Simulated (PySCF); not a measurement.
**CH$_{2}$S: density, localisation and related maps**

Input file:

```
{"job": {"kind": "nmr", "xc": "PBE0", "basis": "pcSseg-1", "pop": false}, "charge": 0, "multiplicity": 1}
C     -0.505700    -0.281800     0.630500
S      0.918900     0.495000     0.951200
H     -0.535000    -0.956500    -0.140200
H     -1.293900    -0.242000     1.278200
```

Run with:

```sh
OMP_NUM_THREADS=1 python probes_run.py task.json out
```

Geometry: GFN2-xTB, MD frame at 250 fs, 400 K.

The calculation used PBE0/pcSseg-1, SCF density, gas phase, non-relativistic in PySCF 2.14.0.

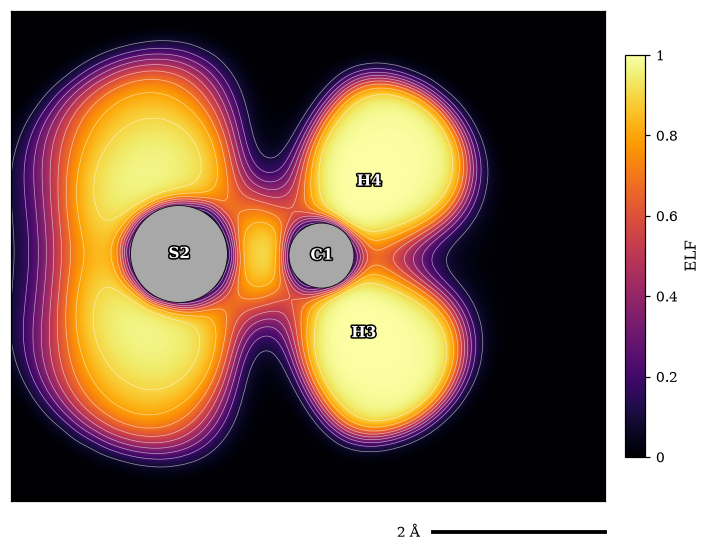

Figure 1. ELF on the molecular plane. Grey discs cover the atomic cores.

### What do the fields say about this system?

The section cuts through C, S and H sites. C–S (1.65 Å): the ELF peaks at about 0.90 between the atoms, as expected for localised, covalent bonding. C–H (1.02 Å): the ELF climbs to about 1 towards the hydrogen, as it does in any bond to H (a covalent bond by its length). The ELF also peaks beside S2, away from the bonds: lone-pair regions.

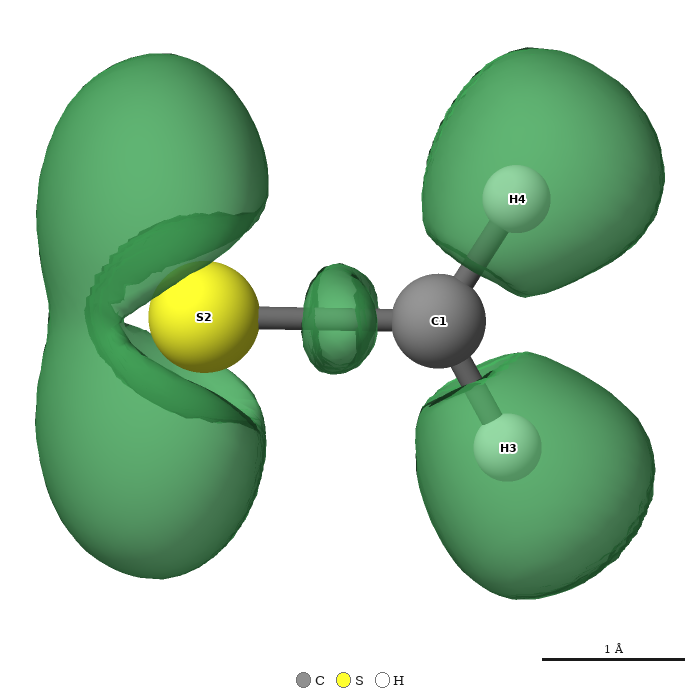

Figure 2. Isosurface of the electron localisation function at 0.8 (green), seen across its widest extent. Core shells and regions of very low density are left out.

### Identify the bonds, lone pairs and shells in this picture.

At this value the surface marks out one region between bonded C–S atoms (shared pairs), two regions around hydrogen nuclei and one ring or bowl of non-bonding electrons around S.

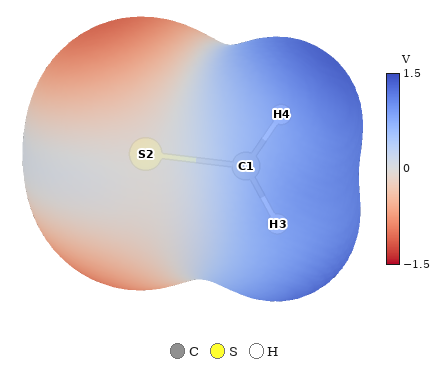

Figure 3. The molecular electrostatic potential painted on the density surface at 0.002 e/bohr³, seen at a tilt; the colour scale runs from red (negative) to blue (positive).

### Describe the electrostatic potential map.

The most negative region (about −1.0 V) lies over S2, the most positive (about +1.3 V) over H3 and H4.

### How polar is the molecule by this calculation?

Its dipole moment is 1.92 D.

Timing: the PBE0/pcSseg-1 NMR shielding run behind this (4 atoms in its input) needed 1.4 s on one thread of Arm Neoverse V2, with a peak memory of 0.26 GiB. The host was shared with other jobs.
